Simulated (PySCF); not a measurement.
**C5H7F3OSi (SMILES O=C/C([SiH3])=C\CC(F)(F)F): density, localisation and related maps**

The calculation's input:

```
{"job": {"kind": "nmr", "xc": "PBE0", "basis": "pcSseg-1"}, "charge": 0, "multiplicity": 1}
O      0.335644     2.411317     0.802327
C      0.971883     1.403060     0.980561
C      0.998044     0.219714     0.115440
Si     2.624752    -0.759389     0.101804
C     -0.068961    -0.167766    -0.590524
C     -1.415998     0.487881    -0.590723
C     -2.482550    -0.508260    -0.175870
F     -2.566589    -1.555556    -1.012684
F     -2.254320    -1.017981     1.044534
F     -3.702711     0.045358    -0.138462
H      1.645958     1.310835     1.855344
H      2.482265    -1.839663    -0.870535
H      2.844928    -1.279380     1.451861
H      3.704065     0.153458    -0.275258
H     -0.007896    -1.063100    -1.197713
H     -1.451990     1.340310     0.089225
H     -1.663521     0.831192    -1.599238
```

Command:

```sh
OMP_NUM_THREADS=1 python probes_run.py task.json out
```

Geometry: GFN2-xTB.

Method: PBE0/pcSseg-1, SCF density, gas phase, non-relativistic in PySCF.

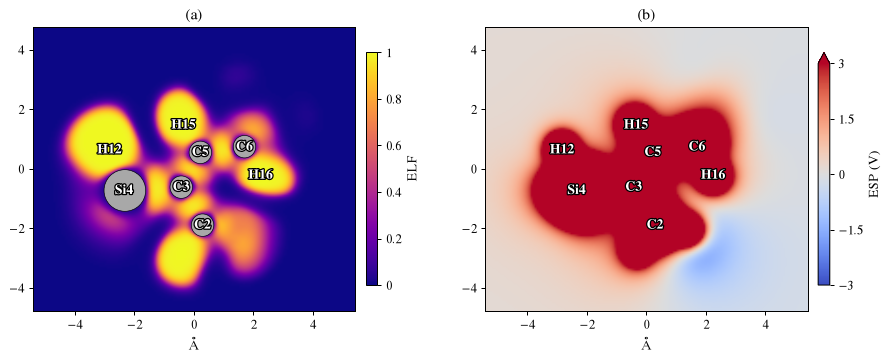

Figure 1. (a) electron localisation function; (b) molecular electrostatic potential on the plane of atoms C3, Si4 and H12. Grey discs cover the atomic cores in the ELF map.

> Read the bonding off the picture.

The section cuts through C, Si and H sites. C–C (1.34 Å): the ELF peaks at about 0.90 between the atoms: a short, multiple covalent bond. C–Si (1.90 Å): the ELF peaks at about 0.95 between the atoms; a shared electron pair. C–H (1.08 Å): the ELF climbs to about 1 towards the hydrogen, as it does in any bond to H (an ordinary covalent bond to hydrogen). C–C (1.47 Å): the ELF peaks at about 0.95 between the atoms; a shared electron pair. C–C (1.50 Å): the ELF peaks at about 0.95 between the atoms (localised, covalent bonding). The ELF also peaks beside O1, away from the bonds: lone-pair regions. In this plane, outside the dense part of the molecule, the potential is most negative (−1.4 V) near O1, which lies off the plane.

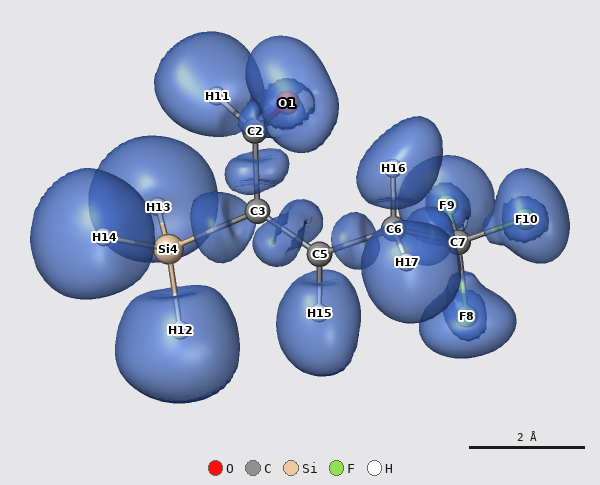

Figure 2. Isosurface of the electron localisation function at 0.75 (blue), seen at a tilt. Only the valence region is drawn (cores and ρ < 0.01 e/Å³ removed).

> What do the ELF domains correspond to?

At this value the surface marks out four regions between bonded C–C atoms (shared pairs), one region between bonded C–Si atoms (shared pairs), seven regions around hydrogen nuclei, three regions on F in which the atom's valence shell and bonds are merged and one region on O in which the atom's valence shell and bonds are merged.


C–O (1.21 Å): the ELF peaks at about 0.85 between the atoms; a short, multiple covalent bond.

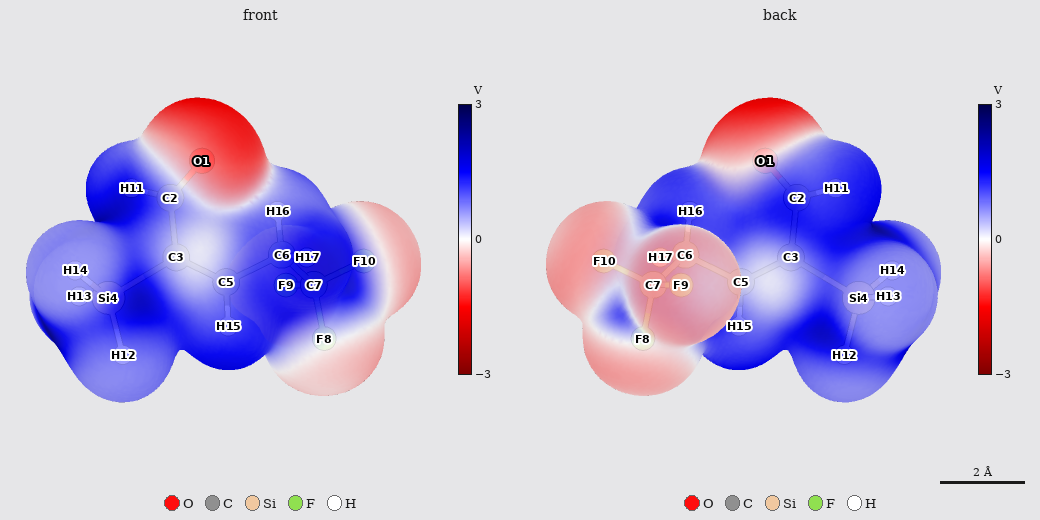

Figure 3. The electrostatic potential painted on the density surface at 0.004 e/bohr³, seen from the front and from behind; red is negative and blue positive.

> Describe the electrostatic potential map.

The most negative region (about −1.6 V) lies over O1, the most positive (about +2.3 V) over Si4. O1 is a likely acceptor of a hydrogen bond.

The PBE0/pcSseg-1 NMR shielding run behind this (17 atoms in its input) needed 90 s of wall time on one thread of Arm Neoverse N1, with a peak memory of 0.94 GiB. The host was shared with other jobs.
